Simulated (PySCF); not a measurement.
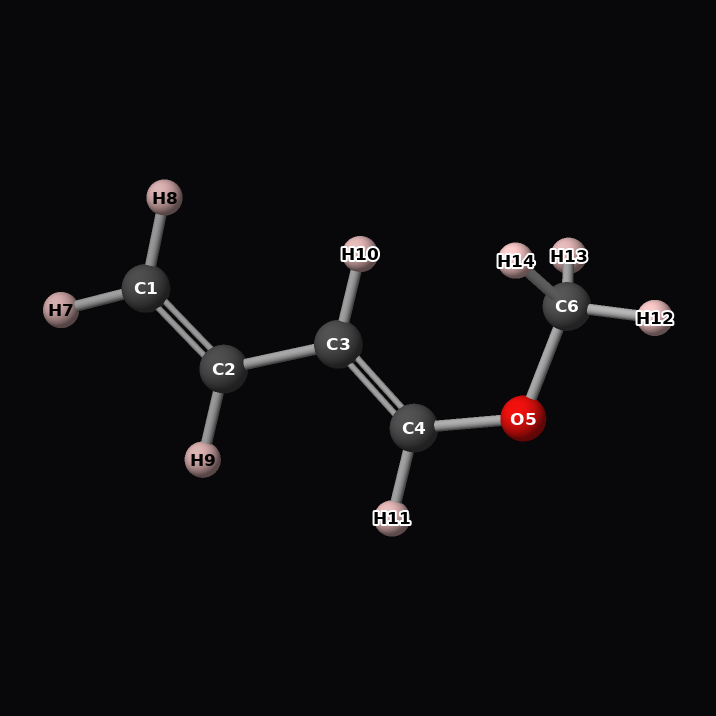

Computed geometry: GFN2-xTB optimisation. No frequency run is at hand to confirm it as a minimum. Level of theory: delta-SCF UKS SCAN, pcX-2 on the ionised atom, pcseg-1 elsewhere, spin-free X2C (PySCF 2.14.0).

Give the core-electron binding energies (to vacuum) of C1 1s, C2 1s, C3 1s, C4 1s, O5 1s, C6 1s.

| atom | level | binding energy (eV) |
| --- | --- | --- |
| C1 | 1s | 289.4 |
| C2 | 1s | 290.4 |
| C3 | 1s | 290.1 |
| C4 | 1s | 291.6 |
| O5 | 1s | 539.0 |
| C6 | 1s | 292.5 |

Timing: the PySCF run behind this (14 atoms in its input) took 49 s of wall time on one thread (processor not recorded).
